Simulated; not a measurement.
# Black arsenene monolayer in a perpendicular field

Wanted: the out-of-plane response of the black arsenene monolayer. A positive field points along +c.

Method: plane-wave DFT, PBE-D3(BJ), built-in PAW (set soft_1); PAW set soft_1.

### 1. Starting point

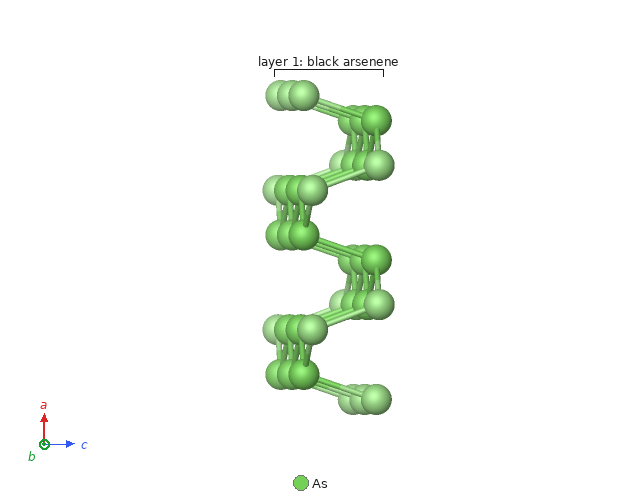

Start, viewed from the side, with the c axis across the page; arsenic green. 2×2×1 cells are drawn. Some periodic images of atoms are drawn too.

The cell holds 4 atoms: 4 As. Its edges and angles: a = 4.750 Å, b = 3.680 Å, c = 35.980 Å, α = 90.0°, β = 90.0°, γ = 90.0°. Vacuum lies along c.

### 2. Relaxation

The starting cell is a guess, so the in-plane lattice and the atoms are relaxed first, with the slab cut off from its images along the normal.

input.yaml

```yaml
crystal:
  lattice:
    - [4.75, 0.0, 0.0]
    - [0.0, 3.68, 0.0]
    - [0.0, 0.0, 35.98]
  atoms:
    - { symbol: As, position: [0.09, 0.0, 0.4655364091] }
    - { symbol: As, position: [0.41, 0.5, 0.468315731] }
    - { symbol: As, position: [0.91, 0.0, 0.5344635909] }
    - { symbol: As, position: [0.59, 0.5, 0.531684269] }
  periodic: [true, true, false]
kpoints:
  mp_grid: { grid: [8, 8, 1] }
hamiltonian:
  xc: pbe
  dispersion: d3bj
  pseudopotentials: { kind: paw, paw: { folder: soft_1 } }
scf:
  occupations: { method: fermi_dirac, width: 0.05 }
  convergence: { dr2_threshold: 1.0e-09 }
relax:
  f_tol: 0.004
  max_steps: 90
  cell: {}
output:
  write_potential: true
  write_density: true
  volumetric_format: npy
```

Started as:

```console
$ dft run input.yaml --threads 2 --pin off --max-ram 3072MiB --backend cpu --events-out ev --progress --plain --runs-dir out
```

Numbers of over 12 decimals in the logs are rounded to 6 here.

Log:

```text
Warning: relax.cell: scf.convergence.dr2_threshold = 1e-9 eV is looser than the 2.56821170234e-10 eV advised for a relaxation that steers and ends on the stress (1e-10 eV for each atom of the cell: 4, times the square of relax.cell.stress_2d_tol = 0.05 N/m over 12.5 Å (the atoms' height at the walk's start and 5 Å past either face), 4.006e-2 GPa, over a crystal's default 0.05). What an SCF threshold leaves in a stress goes as its square root, and in the free energy as the threshold itself, and one threshold admits the most on a small cell: [figures from the program's tests cut] Set scf.convergence.dr2_threshold to 2.56821170234e-10 eV or tighter. [rest of the remark cut]
Engine: dft, aarch64-unknown-linux-gnu
Pseudopotentials: kind: paw
Pseudopotential: As, paw, valence charge 15, recommended cutoff 420 eV (normal), soft_1/As.paw
Functional definition: PBE
  parameter kappa = 0.804
  parameter beta = 0.066725
  exchange = pbe_x(kappa = kappa, mu = beta*pi^2/3)
  correlation = pbe_c(beta = beta)
Crystal: 4 atoms, lattice volume = 628.930 Å³
Basis set: ecut = 420 eV, 12215 PW (Γ), exchange–correlation on 64×50×486 points (8 copies of the dense FFT grid, shifted against one another)
Bands: 36, of which v1, the nominal top of the filled ones, is band 30 counted from 1 (29 counted from 0)
Symmetry: 4 space group operations
Space group: P2/m (ITA 10), of the structure as read, at distance tolerance 8.6e-5 Å
k-points: 25 of 64
Non-local potential: As, projectors of the file, l = 0: 2, l = 1: 2, l = 2: 3, l = 3: 1
PAW form: soft (Blöchl's): semilocal exchange-correlation on the pseudo side does not see the compensation charge
PAW one-centre angular grid: As, 590 points (default); XC on 64 Gauss nodes
Initial density: superposition of atomic densities (neutral atoms: chi_scale 0, normalization atom)
Initial wavefunctions: pseudopotential atomic-orbital guess
Functional: x = pbe(κ = 0.804, μ = 0.219515), c = pbe(β = 0.066725)
iter 1 solved again at ethr=1.06e-3 eV; its pass at ethr=3.10e-3 eV (dr2=6.34e-1 eV) is discarded
SCF iter   1: F=—  HF=-19425.141597 eV  |F-HF|=—  |Δ(HF+E_count)|=         —  Δρ=1.13e-2  dr2=6.33e-1  ethr=1.06e-3  ⟨swp⟩=1.9  Hψ=5713  notcnv=0
preconditioner: auto → Resta (q_TF=auto, 1.844 Å⁻¹)  ε∞=1.5  [insulator: Δε(μ)=0.477 eV  Ē_g=9.200 eV  σ=0.050 eV  W_gap=0.98  n_scr=64 (ndim 8)  ℏωp=6.6 eV  f_vac=0.809  D(μ)=0.01/eV (n_scr^D=0)  ε∞_Penn≈1.5  vacuum switching on, ρ_ref=6.1e-3 e/Å³]
SCF iter   2: F=—  HF=-19425.055180 eV  |F-HF|=—  |Δ(HF+E_count)|=   8.64e-2  Δρ=5.63e-3  dr2=1.42e-1  ethr=1.06e-3  ⟨swp⟩=3.4  Hψ=1421  notcnv=0  defer=2
SCF iter   3: F=—  HF=-19425.047103 eV  |F-HF|=—  |Δ(HF+E_count)|=   8.08e-3  Δρ=1.12e-3  dr2=1.91e-2  ethr=2.37e-4  ⟨swp⟩=4.7  Hψ=2050  notcnv=0  defer=2
SCF iter   4: F=—  HF=-19425.041656 eV  |F-HF|=—  |Δ(HF+E_count)|=   5.45e-3  Δρ=3.50e-4  dr2=5.45e-4  ethr=3.19e-5  ⟨swp⟩=4.3  Hψ=1985  notcnv=0  defer=3
SCF iter   5: F=—  HF=-19425.041762 eV  |F-HF|=—  |Δ(HF+E_count)|=   1.06e-4  Δρ=9.25e-5  dr2=3.43e-5  ethr=9.08e-7  ⟨swp⟩=3.9  Hψ=2010  notcnv=0  defer=6
SCF iter   6: F=—  HF=-19425.041794 eV  |F-HF|=—  |Δ(HF+E_count)|=   3.26e-5  Δρ=2.07e-5  dr2=2.74e-6  ethr=5.72e-8  ⟨swp⟩=2.9  Hψ=1752  notcnv=0  defer=6
SCF iter   7: F=—  HF=-19425.041816 eV  |F-HF|=—  |Δ(HF+E_count)|=   2.17e-5  Δρ=6.45e-6  dr2=3.35e-7  ethr=4.56e-9  ⟨swp⟩=4.0  Hψ=2043  notcnv=0  defer=6
SCF iter   8: F=—  HF=-19425.041816 eV  |F-HF|=—  |Δ(HF+E_count)|=   1.77e-7  Δρ=2.10e-6  dr2=1.92e-8  ethr=5.58e-10  ⟨swp⟩=2.7  Hψ=1248  notcnv=0  defer=6
SCF iter   9: F=-19425.041816 eV  HF=-19425.041816 eV  |F-HF|=9.20e-10  |Δ(HF+E_count)|=   3.05e-8  Δρ=3.76e-7  dr2=6.14e-10  ethr=1.67e-12  ⟨swp⟩=9.5  Hψ=7262  notcnv=0
SCF 1 converged in 9 iterations: F = -19425.041816 eV  dr2 = 6.14e-10
  greatest PAW one-centre occupation: 0.999 electrons in one spin orbital (limit 2), on the As atom at site 2 (counted from 0), in its partial waves of l = 2
relax step   1: F+E_penalty+E_count = -19425.04181627 eV  Δ(F+E_penalty+E_count) = +0.000e0 eV  max|allowed force component| = 1.611e0 eV/Å  Δτ_max = 0.0000 Å  P = +2.366 N/m  Ω = 628.930 Å³  fix = [c, alpha, beta]  reactions: c +0.000 N/m; beta +0.000 N/m/rad  (9 SCF iters, accepted)
Crystal: 4 atoms, lattice volume = 610.250 Å³
Basis set: ecut = 420 eV, 11801 PW (Γ), exchange–correlation on 64×50×486 points (8 copies of the dense FFT grid, shifted against one another)
Initial density: handed on by an earlier stage of this run
Initial wavefunctions: those handed on with the density
iter 1 solved again at ethr=1.84e-4 eV; its pass at ethr=3.10e-3 eV (dr2=1.11e-1 eV) is discarded
SCF iter   1: F=—  HF=-19425.353182 eV  |F-HF|=—  |Δ(HF+E_count)|=         —  Δρ=4.74e-3  dr2=1.14e-1  ethr=1.84e-4  ⟨swp⟩=2.2  Hψ=5462  notcnv=0
preconditioner: auto → Resta (q_TF=auto, 1.854 Å⁻¹)  ε∞=1.6  [insulator: Δε(μ)=0.604 eV  Ē_g=8.881 eV  σ=0.050 eV  W_gap=1.00  n_scr=64 (ndim 8)  ℏωp=6.7 eV  f_vac=0.815  D(μ)=0.01/eV (n_scr^D=0)  ε∞_Penn≈1.6  vacuum switching on, ρ_ref=5.7e-3 e/Å³]
SCF iter   2: F=—  HF=-19425.331208 eV  |F-HF|=—  |Δ(HF+E_count)|=   2.20e-2  Δρ=2.11e-3  dr2=1.58e-2  ethr=1.84e-4  ⟨swp⟩=4.1  Hψ=1613  notcnv=0  defer=1
SCF iter   3: F=—  HF=-19425.331372 eV  |F-HF|=—  |Δ(HF+E_count)|=   1.64e-4  Δρ=9.78e-4  dr2=3.33e-3  ethr=2.64e-5  ⟨swp⟩=2.9  Hψ=1886  notcnv=0  defer=6
SCF iter   4: F=—  HF=-19425.332010 eV  |F-HF|=—  |Δ(HF+E_count)|=   6.38e-4  Δρ=2.36e-4  dr2=2.54e-4  ethr=5.55e-6  ⟨swp⟩=3.4  Hψ=1958  notcnv=0  defer=6
SCF iter   5: F=—  HF=-19425.332058 eV  |F-HF|=—  |Δ(HF+E_count)|=   4.86e-5  Δρ=4.26e-5  dr2=8.80e-6  ethr=4.23e-7  ⟨swp⟩=3.4  Hψ=1768  notcnv=0  defer=6
SCF iter   6: F=—  HF=-19425.332048 eV  |F-HF|=—  |Δ(HF+E_count)|=   1.06e-5  Δρ=1.13e-5  dr2=1.27e-6  ethr=1.47e-8  ⟨swp⟩=3.6  Hψ=1933  notcnv=0  defer=6
SCF iter   7: F=—  HF=-19425.332066 eV  |F-HF|=—  |Δ(HF+E_count)|=   1.87e-5  Δρ=3.31e-6  dr2=5.67e-8  ethr=2.12e-9  ⟨swp⟩=3.9  Hψ=1906  notcnv=0  defer=6
SCF iter   8: F=—  HF=-19425.332066 eV  |F-HF|=—  |Δ(HF+E_count)|=   5.55e-8  Δρ=1.07e-6  dr2=6.83e-9  ethr=9.45e-11  ⟨swp⟩=3.0  Hψ=1720  notcnv=0  defer=6
SCF iter   9: F=-19425.332066 eV  HF=-19425.332066 eV  |F-HF|=4.37e-11  |Δ(HF+E_count)|=   2.95e-9  Δρ=2.62e-7  dr2=4.26e-10  ethr=1.67e-12  ⟨swp⟩=11.0  Hψ=6266  notcnv=0
SCF 2 converged in 9 iterations: F = -19425.332066 eV  dr2 = 4.26e-10
  greatest PAW one-centre occupation: 0.999 electrons in one spin orbital (limit 2), on the As atom at site 3 (counted from 0), in its partial waves of l = 2
relax step   2: F+E_penalty+E_count = -19425.33206634 eV  Δ(F+E_penalty+E_count) = -2.903e-1 eV  max|allowed force component| = 5.497e-1 eV/Å  Δτ_max = 0.1945 Å  P = +0.048 N/m  Ω = 610.250 Å³  energy of the carried Pulay correction = +4.846e-4 eV  fix = [c, alpha, beta]  reactions: c +0.000 N/m; beta +0.000 N/m/rad  (9 SCF iters, accepted)
Crystal: 4 atoms, lattice volume = 593.563 Å³
Basis set: ecut = 420 eV, 11611 PW (Γ), exchange–correlation on 64×50×486 points (8 copies of the dense FFT grid, shifted against one another)
iter 1 solved again at ethr=5.44e-5 eV; its pass at ethr=3.10e-3 eV (dr2=3.26e-2 eV) is discarded
SCF iter   1: F=—  HF=-19425.419507 eV  |F-HF|=—  |Δ(HF+E_count)|=         —  Δρ=2.63e-3  dr2=3.26e-2  ethr=5.44e-5  ⟨swp⟩=2.4  Hψ=6489  notcnv=0
preconditioner: auto → Resta (q_TF=auto, 1.862 Å⁻¹)  ε∞=1.6  [insulator: Δε(μ)=0.317 eV  Ē_g=8.953 eV  σ=0.050 eV  W_gap=0.92  n_scr=68 (ndim 8)  ℏωp=6.8 eV  f_vac=0.815  D(μ)=0.07/eV (n_scr^D=0)  ε∞_Penn≈1.6  vacuum switching on, ρ_ref=5.8e-3 e/Å³]
SCF iter   2: F=—  HF=-19425.412939 eV  |F-HF|=—  |Δ(HF+E_count)|=   6.57e-3  Δρ=1.25e-3  dr2=4.82e-3  ethr=5.44e-5  ⟨swp⟩=3.1  Hψ=1338  notcnv=0
SCF iter   3: F=—  HF=-19425.413374 eV  |F-HF|=—  |Δ(HF+E_count)|=   4.35e-4  Δρ=4.26e-4  dr2=7.30e-4  ethr=8.03e-6  ⟨swp⟩=3.7  Hψ=2135  notcnv=0
SCF iter   4: F=—  HF=-19425.413412 eV  |F-HF|=—  |Δ(HF+E_count)|=   3.77e-5  Δρ=1.37e-4  dr2=6.68e-5  ethr=1.22e-6  ⟨swp⟩=3.2  Hψ=1838  notcnv=0
SCF iter   5: F=—  HF=-19425.413419 eV  |F-HF|=—  |Δ(HF+E_count)|=   6.99e-6  Δρ=2.33e-5  dr2=5.24e-6  ethr=1.11e-7  ⟨swp⟩=3.6  Hψ=1846  notcnv=0
SCF iter   6: F=—  HF=-19425.413437 eV  |F-HF|=—  |Δ(HF+E_count)|=   1.84e-5  Δρ=8.76e-6  dr2=4.91e-7  ethr=8.74e-9  ⟨swp⟩=2.6  Hψ=1651  notcnv=0
SCF iter   7: F=—  HF=-19425.413437 eV  |F-HF|=—  |Δ(HF+E_count)|=   1.01e-8  Δρ=2.56e-6  dr2=2.28e-8  ethr=8.19e-10  ⟨swp⟩=3.0  Hψ=1281  notcnv=0
SCF iter   8: F=—  HF=-19425.413438 eV  |F-HF|=—  |Δ(HF+E_count)|=   1.92e-8  Δρ=5.38e-7  dr2=1.72e-9  ethr=3.81e-11  ⟨swp⟩=3.1  Hψ=1856  notcnv=0
SCF iter   9: F=-19425.413438 eV  HF=-19425.413438 eV  |F-HF|=2.29e-10  |Δ(HF+E_count)|=  7.97e-10  Δρ=1.73e-7  dr2=1.07e-10  ethr=1.67e-12  ⟨swp⟩=10.2  Hψ=6141  notcnv=0
SCF 3 converged in 9 iterations: F = -19425.413438 eV  dr2 = 1.07e-10
relax step   3: F+E_penalty+E_count = -19425.41343752 eV  Δ(F+E_penalty+E_count) = -8.137e-2 eV  max|allowed force component| = 4.621e-2 eV/Å  Δτ_max = 0.0987 Å  P = +0.446 N/m  Ω = 593.563 Å³  energy of the carried Pulay correction = +9.299e-4 eV  fix = [c, alpha, beta]  reactions: c +0.000 N/m; beta -0.000 N/m/rad  (9 SCF iters, accepted)
[...]
relax step   4: F+E_penalty+E_count = -19425.41635374 eV  Δ(F+E_penalty+E_count) = -2.916e-3 eV  max|allowed force component| = 1.706e-2 eV/Å  Δτ_max = 0.0113 Å  P = +0.130 N/m  Ω = 599.144 Å³  energy of the carried Pulay correction = +7.796e-4 eV  fix = [c, alpha, beta]  reactions: c +0.000 N/m; beta -0.000 N/m/rad  (7 SCF iters, accepted)
[...]
relax step   5: F+E_penalty+E_count = -19425.41658982 eV  Δ(F+E_penalty+E_count) = -2.361e-4 eV  max|allowed force component| = 6.060e-3 eV/Å  Δτ_max = 0.0019 Å  P = +0.009 N/m  Ω = 600.379 Å³  energy of the carried Pulay correction = +7.466e-4 eV  fix = [c, alpha, beta]  reactions: c +0.000 N/m; beta +0.000 N/m/rad  (6 SCF iters, accepted)
[...]
relax step   6: F+E_penalty+E_count = -19425.41660150 eV  Δ(F+E_penalty+E_count) = -1.168e-5 eV  max|allowed force component| = 1.580e-3 eV/Å  Δτ_max = 0.0008 Å  P = -0.002 N/m  Ω = 600.361 Å³  energy of the carried Pulay correction = +7.470e-4 eV  fix = [c, alpha, beta]  reactions: c -0.000 N/m; beta +0.000 N/m/rad  (5 SCF iters, accepted)
Initial wavefunctions: pseudopotential atomic-orbital guess (no wavefunctions were taken with the density)
iter 1 solved again at ethr=3.11e-7 eV; its pass at ethr=3.10e-3 eV (dr2=1.87e-4 eV) is discarded
SCF iter   1: F=—  HF=-19425.416042 eV  |F-HF|=—  |Δ(HF+E_count)|=         —  Δρ=1.64e-5  dr2=3.58e-7  ethr=3.11e-7  ⟨swp⟩=5.8  Hψ=7697  notcnv=0
SCF iter   2: F=—  HF=-19425.416067 eV  |F-HF|=—  |Δ(HF+E_count)|=   2.49e-5  Δρ=8.48e-6  dr2=1.12e-7  ethr=5.96e-10  ⟨swp⟩=3.6  Hψ=2082  notcnv=0
SCF iter   3: F=—  HF=-19425.416075 eV  |F-HF|=—  |Δ(HF+E_count)|=   8.04e-6  Δρ=2.03e-6  dr2=1.23e-8  ethr=1.86e-10  ⟨swp⟩=3.1  Hψ=1420  notcnv=0
SCF iter   4: F=-19425.416076 eV  HF=-19425.416076 eV  |F-HF|=6.23e-8  |Δ(HF+E_count)|=   1.04e-6  Δρ=4.20e-7  dr2=5.72e-10  ethr=1.67e-12  ⟨swp⟩=13.9  Hψ=8352  notcnv=0
SCF 7 converged in 4 iterations: F = -19425.416076 eV  dr2 = 5.72e-10
  Residual-converged pass: ⟨swp⟩=1.2  Hψ=1005  notcnv=0  max |occ|·‖R‖ = 7.1e-9 eV (tolerance 1.0e-8 eV)  dr2=5.72e-10  dr2_onsite=1.43e-10  max |Δocc| = 2.0e-13
relax step   7: F+E_penalty+E_count = -19425.41607622 eV  Δ(F+E_penalty+E_count) = +5.253e-4 eV  max|allowed force component| = 1.456e-3 eV/Å  Δτ_max = 0.0000 Å  P = -0.005 N/m  Ω = 600.361 Å³  fix = [c, alpha, beta]  reactions: c +0.000 N/m; beta +0.000 N/m/rad  stress off target by 9.52e-3 N/m on what of the cell is left free  SCF on the basis re-selected at this cell (its energy is not comparable with the rows above)  (4 SCF iters)
basis re-selected at this cell: Δ(F+E_penalty+E_count) = +5.253e-4 eV, ΔP = -0.004 N/m vs the last step (what re-selecting the basis moved, of the pressure what is left beyond the Pulay correction that the steps carried, after the strain that the cell walked since its last selection, with what the two solves' SCF thresholds leave and, on support functions, any second-order correction that the steps lacked; it is no m [...]
SCF converged after 4 iterations
Free energy (F): -19425.416076 eV
Harris-Foulkes:  -19425.416076 eV  (|F-HF|=6.23e-8)
Internal energy: -19425.415541 eV  (E = F + TS)
E sigma→0 (E₀):  -19425.415808 eV
Entropy (-TS):   -0.000536 eV (-0.134 meV/atom)
Fermi energy:    -3.992311 eV
--- Per-component energies (eV) ---
  E_band       = -1810.799187
  E_kinetic    = 385.734952
  E_local      = -154843.012094  (includes V_loc(G=0)·N_el)
  E_nonlocal   = -1571.751685
  E_hartree    = 77479.974160
  E_xc         = -279.770682
  E_vxc        = -292.270135  (∫ρ·V_xc dr)
  E_paw        = -8053.737236  (= ΣΔE_a)
  E_vpaw       = -449.446298  (= ΣTr[D̂ρ^β])
  E_aug_tail   = -0.000021  (compensation charges beyond the density's cutoff)
  E_ewald      = 67458.175321
  E_disp       = -1.028257  (pairwise vdW)
  E_smearing   = -0.000536  (= −TS)
  E_closure    = 0.000000  (closes the sum)
  Σ components = -19425.416076   (vs F -19425.416076, Δ=0.00e0)
--- Forces (eV/Å), atoms counted from 1 ---
  atom   1  As    -0.00068709    -0.00000000     0.00145646
  atom   2  As    -0.00061502     0.00000000     0.00145510
  atom   3  As     0.00068709     0.00000000    -0.00145646
  atom   4  As     0.00061502    -0.00000000    -0.00145510
  max |Σ_I F_I| component: 2.17e-19 eV/Å
--- 2D stress c σ (N/m, compression-positive) ---
       -0.009524      -0.000000      -0.000000
       -0.000000      -0.000958      -0.000000
       -0.000000      -0.000000      -0.000000
  P = ½ c Tr σ = -0.0052 N/m
--- Band table (eV; the first three rows and the last of 25) ---
  k-point 0: bands = [... 26 lower, -7.4346, -6.2430, -5.7718, -4.5253, -3.8101, -2.3881, -1.8149, -1.1095, ... 2 higher]
  k-point 1: bands = [... 26 lower, -7.8304, -6.1717, -6.1399, -4.6667, -3.6627, -1.9190, -1.4366, -1.3521, ... 2 higher]
  k-point 2: bands = [... 26 lower, -7.8164, -6.5378, -5.9443, -5.1160, -3.2344, -3.1756, -1.8424, -1.2232, ... 2 higher]
  k-point 24: bands = [... 26 lower, -8.4970, -8.4965, -6.0719, -6.0709, -1.8201, -1.8187, 0.2973, 0.2975, ... 2 higher]
  the weakly bound empty levels are not read free of the cell's end (no_gap_told)
--- Relaxed structure (6 steps of the walk, 6 accepted, 1 SCFs on fresh bases) ---
  F+E_penalty+E_count = -19425.41607622 eV   max|allowed force component| = 1.456e-3 eV/Å   (the final SCF, on the basis selected at the relaxed cell)
  cell:  # Å, volume = 600.3607 Å³
    - [4.511868, 0.0, 0]
    - [0.0, 3.698236, 0.0]
    - [0, 0.0, 35.98]
  atoms:
    - { symbol: As, position: [0.062791, 0.0, 0.466577] }
    - { symbol: As, position: [0.437294, 0.500000, 0.466577] }
    - { symbol: As, position: [0.937209, 0.0, 0.533423] }
    - { symbol: As, position: [0.562706, 0.500000, 0.533423] }
```

Elapsed: 2 min, on 2 threads of Arm Neoverse V1, shared host; peak memory 0.95 GiB; 3.9 min of CPU time.

Relaxation path:

```csv
step,energy less that of the first step (eV),largest force component (eV/Å),volume (Å³)
1,0.0000,1.6110,628.93
2,-0.2902,0.5497,610.25
3,-0.3716,0.0462,593.56
4,-0.3745,0.0171,599.14
5,-0.3748,0.0061,600.38
6,-0.3748,0.0016,600.36
7*,-0.3743,0.0015,600.36
```

Relaxation steps marked * repeat the geometry before them on a plane-wave basis chosen anew for their cell, so energy and pressure can jump there.

Forces are held to the 4 operations that the run works with; a distortion that breaks them can't arise in this run.

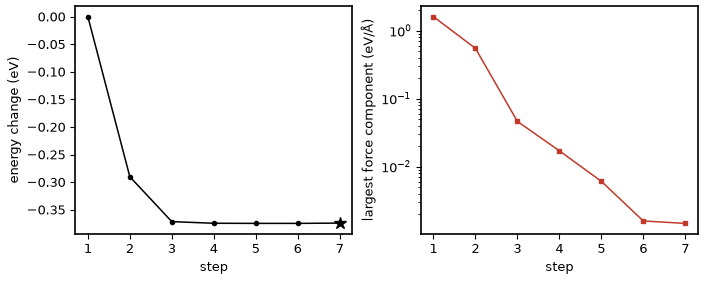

Energy and largest force along the relaxation. Stars mark steps on a basis chosen anew.

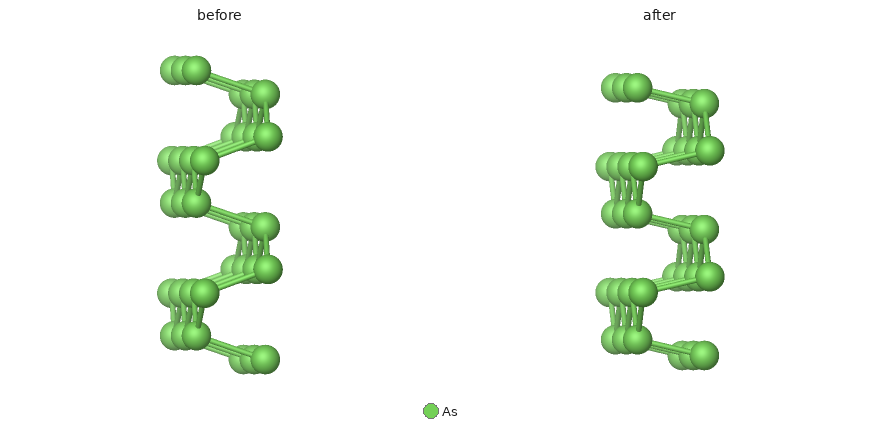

Before and after, at one scale.

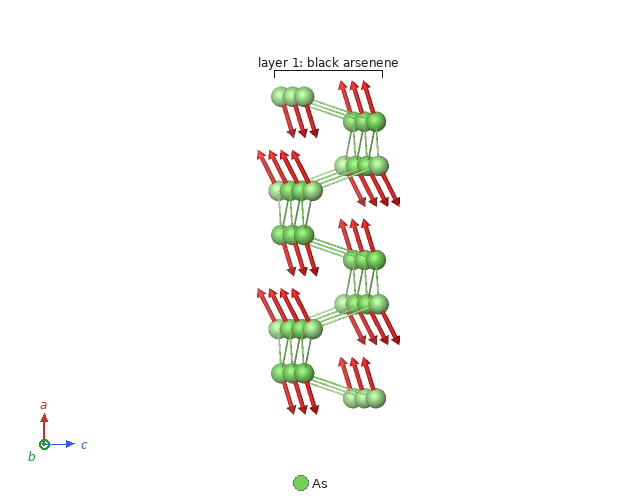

Displacements in the relaxation, exaggerated, measured against the changing cell; the longest in the cell stands for 0.14 Å. 2×2×1 cells are drawn. Some periodic images of atoms are drawn too.

```csv
cell as run,before,after,change
a (Å),4.750,4.512,-5.0 %
b (Å),3.680,3.698,+0.5 %
```

The atoms that moved most (Å, along periodic axes as changes of fractional coordinates times the final cell, across vacuum about the mean position):

```csv
atom,dx,dy,dz,length
As2,0.123,0.000,-0.063,0.138
As4,-0.123,0.000,0.063,0.138
As1,-0.123,0.000,0.037,0.128
As3,0.123,0.000,-0.037,0.128
```

The relaxed structure:

```cif
data_structure
_symmetry_space_group_name_H-M 'P 1'
_symmetry_Int_Tables_number 1
_cell_length_a 4.5119
_cell_length_b 3.6982
_cell_length_c 35.9800
_cell_angle_alpha 90.000
_cell_angle_beta 90.000
_cell_angle_gamma 90.000
_cell_volume 600.36
loop_
_atom_site_label
_atom_site_type_symbol
_atom_site_fract_x
_atom_site_fract_y
_atom_site_fract_z
_atom_site_occupancy
As1 As 0.06279 0.00000 0.46658 1
As2 As 0.43729 0.50000 0.46658 1
As3 As 0.93721 0.00000 0.53342 1
As4 As 0.56271 0.50000 0.53342 1
```

Numbers from this step:

* energy at zero smearing: -19425.4158 eV

The lattice constant a goes from 4.750 to 4.512 Å.

(Continued in part 2 of 2.)

[Logs are printed without paths, hosts, clocks, repeated set-up lines and the standing remarks that a program may print on its own settings, such as how far it seeks lower states.]

[Hosts, paths, dates, database ids (printed as entryN), source tags and the programs' standing remarks are cut or masked in the printed files.]

[Maps of the electrostatic potential energy from the program leave out the sawtooth potential of an applied field or a dipole correction, so their vacuum need not be flat; planar profiles and work functions include it.]
